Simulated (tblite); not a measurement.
# Geometry relaxation, with input and output: C$_{2}$H$_{3}$F$_{3}$O$_{2}$Si

The run: geometry relaxation of C$_{2}$H$_{3}$F$_{3}$O$_{2}$Si, SMILES O=C([SiH2]O)C(F)(F)F. Method and program: GFN2-xTB geometry optimisation, gas phase (tblite 0.8.0).

It belongs to a series of runs on one base structure; here: H on Si replaced by COCF3.

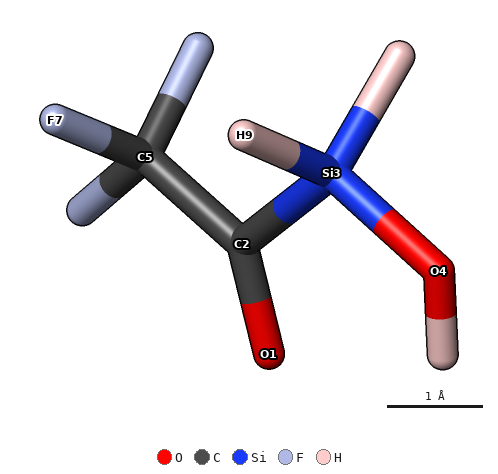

**Figure 1.** The structure as given in the input (stick view, seen at a tilt; atoms are numbered from 1 in the order of the input). Bond lengths as drawn: C–C 1.50 Å, C–F 1.35 to 1.36 Å, C–O 1.23 Å, C–Si 1.88 Å, H–O 0.97 Å, H–Si 1.48 to 1.49 Å and O–Si 1.66 Å.

The input:
```
{"job": {"kind": "relax", "xc": "GFN2-xTB", "basis": "xTB"}, "charge": 0, "multiplicity": 1}
O      0.245800    -1.277700    -1.232500
C     -0.213000    -0.464500    -0.430800
Si     1.025200     0.388000     0.705900
O      2.597500    -0.062300     0.431200
C     -1.636000    -0.066300    -0.189200
F     -1.839400     1.266900    -0.397000
F     -2.055900    -0.325800     1.066800
F     -2.496600    -0.699800    -1.021500
H      0.716300     0.115800     2.129300
H      0.949800     1.861800     0.532400
H      2.711800    -0.733500    -0.265700
```

The first line tells a small driver script what to run in tblite; the rest is the geometry in Å.

Run as:
```bash
OMP_NUM_THREADS=1 python <driver script> task.json out
```

What the program printed:
```
step      E/eV     max force
  0    -813.17621    2.438
  1    -813.36435    2.552
  2    -813.45294    1.097
  3    -813.48464    0.497
  4    -813.50086    0.338
  5    -813.50864    0.254
  6    -813.51348    0.174
  7    -813.51504    0.088
  8    -813.51583    0.069
  9    -813.51647    0.080
 10    -813.51703    0.068
 11    -813.51743    0.065
 12    -813.51774    0.044
 13    -813.51796    0.041
 14    -813.51813    0.039
 15    -813.51828    0.032
 16    -813.51840    0.032
 17    -813.51848    0.024
 18    -813.51854    0.019
 19    -813.51859    0.024
 20    -813.51866    0.025
 21    -813.51871    0.018
 22    -813.51876    0.022
 23    -813.51883    0.034
 24    -813.51894    0.044
 25    -813.51910    0.056
 26    -813.51926    0.053
 27    -813.51936    0.031
 28    -813.51941    0.021
 29    -813.51945    0.021
 30    -813.51947    0.013
 31    -813.51949    0.009
```

Trajectory as extended XYZ (Å, eV, eV/Å), 10 of the 32 frames kept, from step=0 to step=31:
```
11
Properties=species:S:1:pos:R:3:forces:R:3 step=0 energy=-813.17621
O     0.2458   -1.2777   -1.2325   -1.6670   1.0130   0.7840
C    -0.2130   -0.4645   -0.4308    2.1350  -0.9600  -0.5090
Si    1.0252    0.3880    0.7059    1.7090   1.1450   1.3090
O     2.5975   -0.0623    0.4312   -1.6110  -0.4020  -0.6240
C    -1.6360   -0.0663   -0.1892   -1.5660  -0.1250  -0.8720
F    -1.8394    1.2669   -0.3970    0.3780  -0.7870   0.2000
F    -2.0559   -0.3258    1.0668    0.4340   0.1010  -0.4810
F    -2.4966   -0.6998   -1.0215    0.0990   0.2310   0.3420
H     0.7163    0.1158    2.1293   -0.0190  -0.1710  -0.4650
H     0.9498    1.8618    0.5324   -0.0430  -0.4940  -0.1780
H     2.7118   -0.7335   -0.2657    0.1500   0.4500   0.4940
11
Properties=species:S:1:pos:R:3:forces:R:3 step=3 energy=-813.48464
O     0.1942   -1.2704   -1.2346   -0.4010   0.2330   0.1800
C    -0.1592   -0.4625   -0.4124   -0.0350  -0.0490  -0.0100
Si    1.0704    0.4335    0.7569   -0.1470   0.1790   0.2030
O     2.5504   -0.0730    0.4140    0.1210  -0.0620  -0.0500
C    -1.6586   -0.0750   -0.2148    0.3400  -0.1250  -0.0100
F    -1.8268    1.2462   -0.3927    0.0840  -0.0180  -0.0840
F    -2.0413   -0.3246    1.0522    0.0990  -0.0840  -0.0950
F    -2.5077   -0.7006   -1.0213   -0.0680  -0.0590  -0.0670
H     0.7148    0.1060    2.1167   -0.0770  -0.2100   0.2480
H     0.9486    1.8501    0.5225   -0.0090   0.3210  -0.1900
H     2.7206   -0.7270   -0.2578    0.0940  -0.1270  -0.1230
11
Properties=species:S:1:pos:R:3:forces:R:3 step=7 energy=-813.51504
O     0.1596   -1.2615   -1.2315    0.0410  -0.0010   0.0090
C    -0.1615   -0.4548   -0.3997    0.0010   0.0120  -0.0030
Si    1.0709    0.4539    0.7789   -0.0370   0.0140   0.0040
O     2.5450   -0.0793    0.4068   -0.0620  -0.0090  -0.0180
C    -1.6462   -0.0807   -0.2182   -0.0280   0.0380   0.0390
F    -1.8139    1.2399   -0.4028    0.0080   0.0500  -0.0310
F    -2.0289   -0.3359    1.0444   -0.0180  -0.0330   0.0660
F    -2.5040   -0.7045   -1.0242    0.0840  -0.0210  -0.0160
H     0.7075    0.0817    2.1402    0.0220  -0.0470  -0.0320
H     0.9486    1.8791    0.5006    0.0280  -0.0350  -0.0440
H     2.7284   -0.7353   -0.2656   -0.0400   0.0320   0.0270
11
Properties=species:S:1:pos:R:3:forces:R:3 step=10 energy=-813.51703
O     0.1610   -1.2599   -1.2294   -0.0070   0.0330   0.0330
C    -0.1623   -0.4524   -0.3986    0.0230   0.0060   0.0190
Si    1.0663    0.4558    0.7799   -0.0240   0.0030   0.0040
O     2.5376   -0.0791    0.4059   -0.0010   0.0160   0.0160
C    -1.6472   -0.0774   -0.2139    0.0640  -0.0220  -0.0050
F    -1.8123    1.2435   -0.4063   -0.0250  -0.0250   0.0410
F    -2.0298   -0.3395    1.0492   -0.0150   0.0470  -0.0380
F    -2.4934   -0.7068   -1.0256   -0.0020  -0.0110  -0.0080
H     0.7092    0.0734    2.1395    0.0100  -0.0250  -0.0240
H     0.9520    1.8790    0.4930    0.0140  -0.0150  -0.0240
H     2.7242   -0.7339   -0.2649   -0.0350  -0.0070  -0.0140
11
Properties=species:S:1:pos:R:3:forces:R:3 step=14 energy=-813.51813
O     0.1629   -1.2561   -1.2252    0.0230  -0.0080  -0.0050
C    -0.1605   -0.4493   -0.3942    0.0000  -0.0040  -0.0030
Si    1.0634    0.4579    0.7814    0.0360   0.0090   0.0130
O     2.5338   -0.0778    0.4066    0.0260  -0.0030  -0.0010
C    -1.6432   -0.0778   -0.2131   -0.0350   0.0070  -0.0010
F    -1.8146    1.2422   -0.4025   -0.0050   0.0140  -0.0070
F    -2.0326   -0.3353    1.0476   -0.0090  -0.0080   0.0160
F    -2.4854   -0.7099   -1.0273   -0.0010  -0.0100  -0.0110
H     0.7110    0.0637    2.1372   -0.0070  -0.0060   0.0120
H     0.9559    1.8781    0.4839   -0.0020   0.0120  -0.0050
H     2.7147   -0.7330   -0.2656   -0.0260  -0.0040  -0.0090
11
Properties=species:S:1:pos:R:3:forces:R:3 step=17 energy=-813.51848
O     0.1665   -1.2549   -1.2235   -0.0010   0.0130   0.0160
C    -0.1597   -0.4487   -0.3926    0.0120   0.0060   0.0020
Si    1.0667    0.4595    0.7834   -0.0020   0.0050   0.0080
O     2.5368   -0.0777    0.4069    0.0010  -0.0030  -0.0040
C    -1.6447   -0.0777   -0.2132    0.0140   0.0000   0.0090
F    -1.8168    1.2425   -0.4014   -0.0050   0.0020  -0.0230
F    -2.0352   -0.3339    1.0478   -0.0080  -0.0200   0.0000
F    -2.4833   -0.7121   -1.0291   -0.0080   0.0030  -0.0020
H     0.7107    0.0597    2.1378    0.0040   0.0110  -0.0070
H     0.9571    1.8794    0.4803    0.0030  -0.0090   0.0100
H     2.7073   -0.7335   -0.2675   -0.0100  -0.0080  -0.0100
11
Properties=species:S:1:pos:R:3:forces:R:3 step=21 energy=-813.51871
O     0.1695   -1.2522   -1.2197    0.0090  -0.0030  -0.0020
C    -0.1579   -0.4458   -0.3898   -0.0140   0.0050   0.0090
Si    1.0695    0.4610    0.7856   -0.0010  -0.0040  -0.0070
O     2.5381   -0.0788    0.4056   -0.0130  -0.0080  -0.0100
C    -1.6444   -0.0776   -0.2125   -0.0110  -0.0030  -0.0130
F    -1.8191    1.2419   -0.4050    0.0020  -0.0090   0.0120
F    -2.0381   -0.3369    1.0470    0.0060   0.0100  -0.0090
F    -2.4821   -0.7126   -1.0299    0.0130  -0.0060  -0.0010
H     0.7115    0.0596    2.1380    0.0050   0.0090   0.0130
H     0.9587    1.8795    0.4804    0.0060   0.0110   0.0120
H     2.6998   -0.7353   -0.2708   -0.0020  -0.0020  -0.0030
11
Properties=species:S:1:pos:R:3:forces:R:3 step=24 energy=-813.51894
O     0.1740   -1.2488   -1.2149    0.0000  -0.0010   0.0000
C    -0.1583   -0.4427   -0.3861    0.0170  -0.0240  -0.0250
Si    1.0712    0.4620    0.7868   -0.0140   0.0190   0.0220
O     2.5367   -0.0817    0.4021   -0.0090  -0.0030  -0.0040
C    -1.6446   -0.0784   -0.2139    0.0000   0.0020   0.0090
F    -1.8214    1.2400   -0.4068   -0.0030   0.0280   0.0060
F    -2.0403   -0.3383    1.0444   -0.0040   0.0050   0.0220
F    -2.4791   -0.7149   -1.0317   -0.0080  -0.0280  -0.0330
H     0.7139    0.0624    2.1404    0.0100   0.0090   0.0050
H     0.9618    1.8814    0.4840    0.0070   0.0050   0.0100
H     2.6915   -0.7382   -0.2756    0.0030  -0.0110  -0.0120
11
Properties=species:S:1:pos:R:3:forces:R:3 step=28 energy=-813.51941
O     0.1840   -1.2434   -1.2065   -0.0080  -0.0130  -0.0140
C    -0.1568   -0.4381   -0.3806    0.0060   0.0010  -0.0060
Si    1.0729    0.4669    0.7925    0.0010  -0.0020  -0.0030
O     2.5302   -0.0892    0.3929    0.0000   0.0020   0.0040
C    -1.6459   -0.0801   -0.2161    0.0080  -0.0010   0.0020
F    -1.8271    1.2383   -0.4096   -0.0090  -0.0120  -0.0040
F    -2.0456   -0.3403    1.0412   -0.0090   0.0000  -0.0060
F    -2.4717   -0.7233   -1.0395    0.0100   0.0140   0.0120
H     0.7213    0.0704    2.1481    0.0070   0.0010   0.0090
H     0.9704    1.8875    0.4943    0.0050   0.0060   0.0030
H     2.6737   -0.7461   -0.2878   -0.0100   0.0040   0.0040
11
Properties=species:S:1:pos:R:3:forces:R:3 step=31 energy=-813.51949
O     0.1840   -1.2441   -1.2070   -0.0070   0.0010  -0.0020
C    -0.1557   -0.4381   -0.3811   -0.0070   0.0000   0.0040
Si    1.0730    0.4676    0.7932    0.0020  -0.0030  -0.0040
O     2.5295   -0.0898    0.3924    0.0030   0.0020   0.0040
C    -1.6452   -0.0803   -0.2159   -0.0040   0.0000  -0.0040
F    -1.8287    1.2375   -0.4103    0.0050   0.0000   0.0000
F    -2.0471   -0.3405    1.0406    0.0050  -0.0010  -0.0030
F    -2.4701   -0.7234   -1.0398    0.0030  -0.0040  -0.0010
H     0.7232    0.0716    2.1498    0.0050   0.0020  -0.0010
H     0.9720    1.8888    0.4959    0.0020  -0.0010   0.0020
H     2.6706   -0.7466   -0.2889   -0.0070   0.0040   0.0030
```

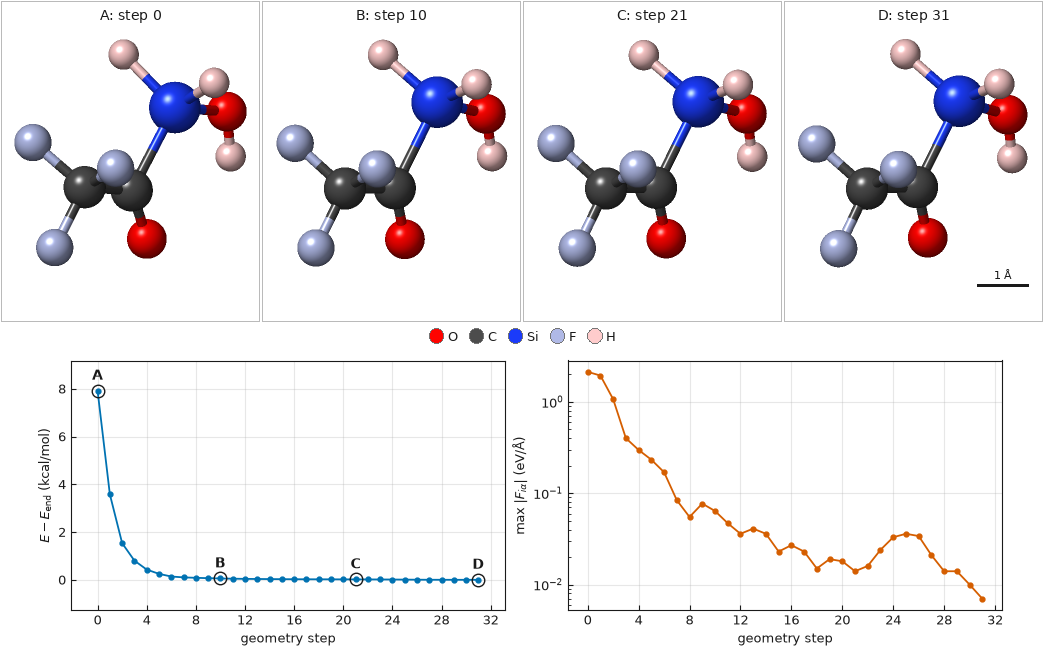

**Figure 2.** Frames of the relaxation (ball-and-stick view, seen at a tilt) above the curves, on which the letters mark them (steps are counted from 0).

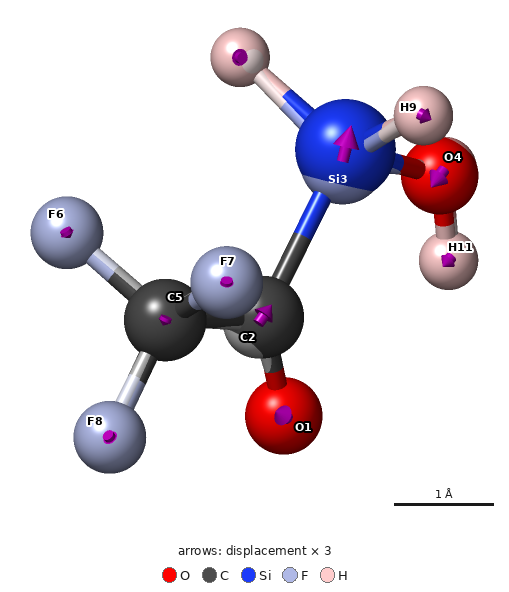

**Figure 3.** Start (faint) and end (solid) with the displacements as pink arrows, magnified 3 times (ball-and-stick view, seen at a tilt). The two geometries are laid on each other by the best rigid fit. After 31 geometry steps the energy has fallen by 7.92 kcal/mol. The largest force component goes from 2.1 to 0.007 eV/Å. The largest move after the best rigid fit is that of Si3, 0.13 Å. By element the largest moves are Si 0.13 Å, O 0.08 Å, C 0.08 Å, H 0.05 Å, F 0.04 Å. Distances before and after: Si3–O4 1.658 → 1.610 Å, C2–C5 1.497 → 1.541 Å, C2–Si3 1.885 → 1.926 Å, Si3–H10 1.486 → 1.455 Å. Among the angles that change: H9–Si3–H10 106.5° → 116.1°, O1–C2–C5 129.4° → 120.1°, Si3–O4–H11 114.6° → 123.2°. (Atoms are counted from 1 in the order of the input.)

Key numbers:

- outcome: converged
- total energy: −813.5195 eV
- hardware: 1 CPU thread, shared host
- peak memory: 0.18 GiB

Run time: the GFN2-xTB geometry optimisation behind this (11 atoms in its input) needed 0.28 s (wall time) on one thread of Arm Neoverse N1. The machine was shared with other jobs.
